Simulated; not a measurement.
# Is the response still linear at 0.3 V/Å? 1T-SnSSe 4 layers, AA

The dipole of a slab grows in proportion to a weak field along its normal. Does the weak-field slope carry to a strong field?

**Method.** Plane waves with PAW datasets (the program's set soft_2), PBE-D3(BJ); atoms held at their relaxed places, 18 Å of vacuum, dipole correction, cell area 12.19 Å², 12×12 k-points, smearing 0.02585 eV. Without field the slab has a gap of 0.44 eV.

```
  run  field (V/Å)  dipole (e·Å)
run 1        −0.10      −0.20129
run 2         0.00      −0.06073
run 3         0.10       0.08059
run 4         0.30             ?
```

Q: Estimate the withheld value from the rows shown.

A least-squares line through the 3 rows shown has slope 1.409400 and intercept −0.060477; no row lies more than 0.00025 e·Å off it. A perfect conductor with that slope would be 180.95 × 1.40940 / 12.19 = 20.92 Å thick. At 0.30 it gives 1.409400 × 0.30 + (−0.060477) = 0.36234 e·Å, beyond the rows fitted. Rounding and scatter of the rows alone allow about ±0.00076 e·Å there.

The run itself gives 0.37536 e·Å: a miss of +0.01302 e·Å. That is 3.1 % of the induced dipole, a departure from the straight line; meanwhile the gap has gone from 0.44 eV to 0.11 eV.

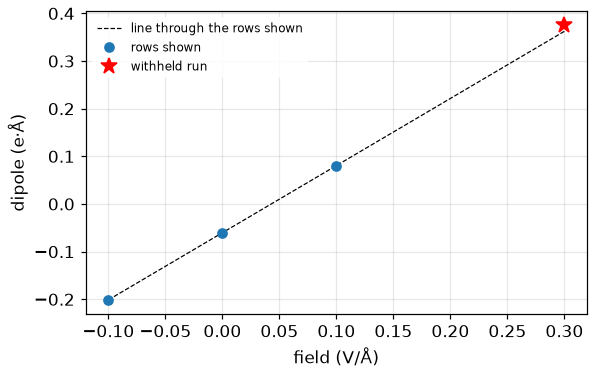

The fit and the withheld run.

Caveats: Ions are held, so this is the electronic response. Of the series that stay linear within 1 %, this collection keeps about one in seven, and it keeps all that bend. With a small gap or none the response hangs on mesh and smearing, which were not varied here.

Measured cost of this study's runs, whether or not they are used above (PBE-D3(BJ), SnSeS, 12 atoms, k-mesh 12×12×1, cutoff 420 eV), all on 4 threads of Intel Xeon at 2.50GHz (Skylake/Cascade Lake), shared host:

| run | runs | wall time |
| --- | --- | --- |
| cell relaxation | 1 | 25 min |
| SCF, bands and DOS | 1 | 94 s |
| SCF and bands | 4 | 93 s to 1.9 min each |

[Logs are printed without paths, hosts, clocks, repeated set-up lines and the standing remarks that a program may print on its own settings, such as how far it seeks lower states.]
